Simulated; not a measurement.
# How does a perpendicular field change the gap of a stack? F-CC-F chair bilayer, AA; 1T-PtS2 3 layers, AA; and others

A field along the normal shifts the electron levels of the layers of a stack against each other, which can narrow the gap. How much does it do so in these stacks?

Set-up. Plane waves with PAW datasets (the program's set soft_2), functional as listed. Cell and atoms are relaxed without field and then held; the field is the one outside the slab, along the direction from the lower to the upper layer, with a dipole correction. It raises electron energies on the upper side; 18 Å of vacuum. The vacuum step is the upper level less the lower, without field. Each gap is the smaller of those found on the symmetry path and on the k-mesh.

The runs side by side:

```tsv
stack	functional	outer atoms apart (Å)	vacuum step (eV)	gap, no field (eV)	largest field (V/Å)	gap there (eV)	mean slope (eV per V/Å)
F-CC-F chair bilayer, AA	PBE-D4	9.2	0.00	3.09	0.3	2.45	−2.12
H-GeGe-H chair 3 layers, AA	PBE-D3(BJ)	13.5	0.00	0.91	0.3	0.38	−1.78
H-type WSSe bilayer, AA	PBE-D3(BJ)	10.1	+1.42	1.09	0.3	0.69	−1.35
1T-SnSe2 3 layers, AB	PBE-D3(BJ)	16.3	0.00	0.46	0.4	0.08	−0.95
H-GeGe-H chair bilayer, AA	PBE-D3(BJ)	8.7	0.00	0.98	0.3	0.73	−0.82
puckered SnS 3 layers, AA	PBE-D3(BJ)	14.0	0.00	0.92	0.4	0.85	−0.16
1T-PtS2 3 layers, AA	PBE-D3(BJ)	11.9	0.00	0.57	0.3	0.56	−0.04
```

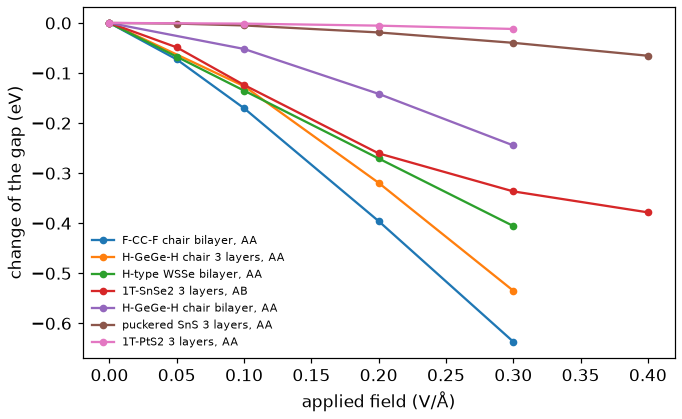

Change of the gap against field.

**Answer.** The mean slope runs from −2.12 (F-CC-F chair bilayer, AA) to −0.04 eV per V/Å (1T-PtS2 3 layers, AA). The gap changes by under 0.02 eV in 1 of 7. Unscreened, electron energies at the outer atoms would part by the field times their distance, 9.2 eV per V/Å for F-CC-F chair bilayer, AA; its mean slope is 23 % of that, as the stack screens the field and band edges need not sit on the outer layers.

What the numbers leave out: The change need not be linear, and the largest fields differ between rows. Functionals are mixed. Spin-orbit coupling is left out; slopes are formed before rounding. Magnetic stacks, RPBE runs, gaps under 0.3 eV, affinities under 2.5 eV (where a strong field can spill charge into the vacuum) and elements from Hg on are not in this series. A stack with a vacuum step answers the two signs of the field differently. The table is a selection: not every member that was run is listed.

Measured cost of this study's runs, whether or not they are used above:

| run | level | formula | atoms | k-mesh | cutoff | hardware | runs | wall time |
| --- | --- | --- | --- | --- | --- | --- | --- | --- |
| cell relaxation | PBE-D4 | CF | 8 | 18×18×1 | 420 eV | 4 threads of AMD EPYC 9R45 (Zen 5), shared host | 1 | 23 s |
| SCF, bands and DOS | PBE-D4 | CF | 8 | 24×24×1 | 420 eV | 4 threads of AMD EPYC 9R45 (Zen 5), shared host | 2 | 17 to 18 s each |
| SCF and bands | PBE-D4 | CF | 8 | 24×24×1 | 420 eV | 4 threads of AMD EPYC 9R45 (Zen 5), shared host | 4 | 4.9 to 5 s each |
| relaxation of atoms | PBE-D4 | CF | 8 | 18×18×1 | 420 eV | 4 threads of AMD EPYC 9R45 (Zen 5), shared host | 2 | 4.6 to 4.8 s each |
| SCF | LDA | CF | 8 | 12×12×1 | 420 eV | 4 threads of AMD EPYC 9R45 (Zen 5), shared host | 2 | 1.4 s each |
| SCF | PBE | CF | 8 | 12×12×1 | 420 eV | 4 threads of AMD EPYC 9R45 (Zen 5), shared host | 2 | 1.2 to 1.4 s each |
| SCF | r2SCAN | CF | 8 | 12×12×1 | 500 eV | 4 threads of AMD EPYC 9R45 (Zen 5), shared host | 2 | 3.2 s each |
| SCF | HSE06 | CF | 8 | 12×12×1 | 420 eV | 4 threads of AMD EPYC 9R45 (Zen 5), shared host | 2 | 27 s each |
| cell relaxation | PBE-D3(BJ) | GeH | 12 | 12×12×1 | 420 eV | 4 threads of Intel Xeon at 2.50GHz (Skylake/Cascade Lake), shared host | 1 | 5.5 min |
| SCF, bands and DOS | PBE-D3(BJ) | GeH | 12 | 12×12×1 | 420 eV | 4 threads of Intel Xeon at 2.50GHz (Skylake/Cascade Lake), shared host | 1 | 45 s |
| SCF and bands | PBE-D3(BJ) | GeH | 12 | 12×12×1 | 420 eV | 4 threads of Intel Xeon at 2.50GHz (Skylake/Cascade Lake), shared host | 4 | 49 to 54 s each |
| cell relaxation | PBE-D3(BJ) | WSeS | 6 | 12×12×1 | 420 eV | 4 threads of Arm Neoverse N1, overloaded host | 1 | 6 min |
| SCF, bands and DOS | PBE-D3(BJ) | WSeS | 6 | 18×18×1 | 420 eV | 4 threads of Arm Neoverse N1, shared host | 2 | 1.9 min each |
| SCF and bands | PBE-D3(BJ) | WSeS | 6 | 18×18×1 | 420 eV | 4 threads of Arm Neoverse N1, shared host | 4 | 78 to 90 s each |
| SCF and bands | PBE, spin-orbit | WSeS | 6 | 12×12×1 | 420 eV | 4 threads of Arm Neoverse N1, shared host | 2 | 3 to 4.9 min each |
| cell relaxation | PBE-D3(BJ) | SnSe2 | 9 | 12×12×1 | 420 eV | 4 threads of Arm Neoverse V1, shared host | 1 | 12 min |
| SCF, bands and DOS | PBE-D3(BJ) | SnSe2 | 9 | 12×12×1 | 420 eV | 4 threads of Arm Neoverse V1, shared host | 1 | 60 s |
| SCF and bands | PBE-D3(BJ) | SnSe2 | 9 | 12×12×1 | 420 eV | 4 threads of Arm Neoverse V1, shared host | 10 | 59 to 67 s each |
| cell relaxation | PBE-D3(BJ) | GeH | 8 | 12×12×1 | 420 eV | 2 threads of Arm Neoverse N1, shared host | 1 | 6.3 min |
| SCF, bands and DOS | PBE-D3(BJ) | GeH | 8 | 12×12×1 | 420 eV | 2 threads of Arm Neoverse N1, shared host | 1 | 53 s |
| SCF and bands | PBE-D3(BJ) | GeH | 8 | 12×12×1 | 420 eV | 2 threads of Arm Neoverse N1, shared host | 4 | 54 to 57 s each |
| cell relaxation | PBE-D3(BJ) | SnS | 12 | 8×8×1 | 420 eV | 4 threads of Intel Xeon Platinum 8488C (Sapphire Rapids), shared host | 1 | 16 min |
| SCF, bands and DOS | PBE-D3(BJ) | SnS | 12 | 10×12×1 | 420 eV | 4 threads of Intel Xeon Platinum 8488C (Sapphire Rapids), shared host | 1 | 67 s |
| SCF and bands | PBE-D3(BJ) | SnS | 12 | 10×12×1 | 420 eV | 4 threads of Intel Xeon Platinum 8488C (Sapphire Rapids), shared host | 10 | 70 to 75 s each |
| cell relaxation | PBE-D3(BJ) | PtS2 | 9 | 12×12×1 | 420 eV | 4 threads of AMD EPYC (Zen 3), shared host | 1 | 2.4 min |
| SCF, bands and DOS | PBE-D3(BJ) | PtS2 | 9 | 18×18×1 | 420 eV | 4 threads of AMD EPYC (Zen 3), shared host | 1 | 58 s |
| SCF and bands | PBE-D3(BJ) | PtS2 | 9 | 18×18×1 | 420 eV | 4 threads of AMD EPYC (Zen 3), shared host | 4 | 61 to 64 s each |

[Logs are printed without paths, hosts, clocks, repeated set-up lines and the standing remarks that a program may print on its own settings, such as how far it seeks lower states.]
